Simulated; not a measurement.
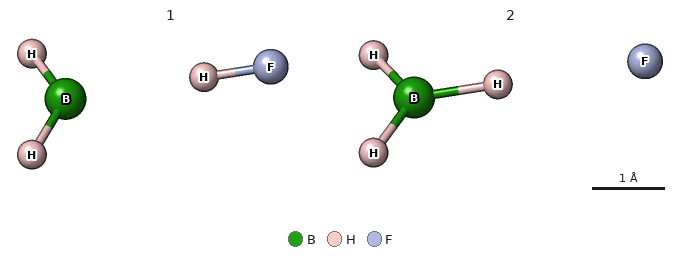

Two geometries of BH3F (multiplicity 2), drawn at one scale. One is the start of a relaxation, the other its converged end. A ball-and-stick model, seen from a free direction.

The calculation used UKS r2SCAN-D4/6-31G* in the program. Set-up: collinear spin; force threshold 0.03 eV/Å; at most 50 steps.

Question: Which of the two is the end point?

Answer: Structure 1 is the relaxed one. The run was meant to prepare an end point of a later path (reaction) calculation, from a guessed geometry; whether the relaxed structure still is that end point isn't judged here. The energy falls by 0.985 eV in 11 geometry steps. Largest force component: 0.49 eV/Å at the start, 0.0079 eV/Å at the end. The atom that moves furthest after the best rigid fit is an H atom (0.66 Å). Largest moves by element: H 0.66 Å, F 0.49 Å, B 0.12 Å. Among the contacts that change: F–H 2.109 → 0.955 Å, B–H 1.200 → 1.985 Å, B–H 1.200 → 1.190 Å. New bonds form, among them: F–H (2.11 → 0.96 Å). Bonds break, among them: B–H (1.20 → 1.99 Å). Bond angles that change, for instance: H–B–H 122.2° → 132.3°. The run took 8.1 s on 1 thread of AMD EPYC 9R45 96-Core Processor (Zen 5), with other jobs on the host, peak memory 0.15 GiB.
